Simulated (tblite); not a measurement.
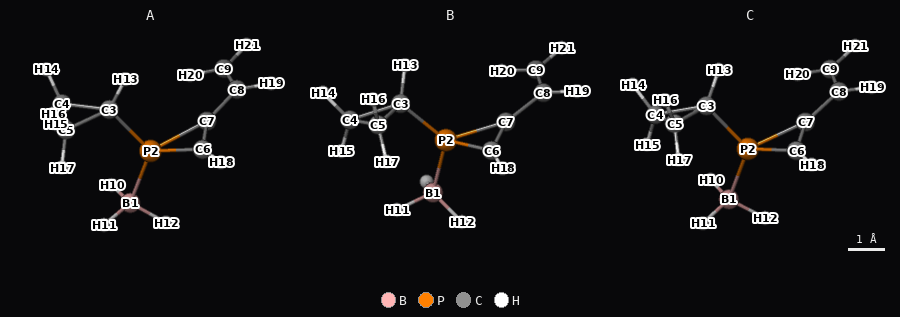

3 geometries from one relaxation of C7H12BP, in shuffled order. Style: ball-and-stick. Shown at a tilt.

Theory: GFN2-xTB geometry optimisation, gas phase (tblite). 

> Order the frames from highest to lowest energy.

B, C, A. They are steps 0, 82, 144, at +0.631 eV, +0.022 eV relative to the last. The energy falls by 0.631 eV in 144 geometry steps. The largest move after the best rigid fit is that of H13, 1.13 Å. Largest moves by element: H 1.13 Å, C 0.63 Å, P 0.42 Å, B 0.35 Å. Near-neighbour distances that change, for instance: B1–P2 1.865 → 1.949 Å, C7–C8 1.485 → 1.425 Å, P2–C3 1.790 → 1.836 Å, C4–C5 1.528 → 1.490 Å. Among the angles between lasting bonds that change: B1–P2–C6 112.9° → 126.4°, C3–P2–C7 118.1° → 105.4°, P2–B1–H12 114.4° → 103.3°. Among other motions, torsion angles change about P2–C3 by about 45°. Cost: 2.2 s on 1 thread of Intel(R) Xeon(R) Platinum 8488C (shared host).
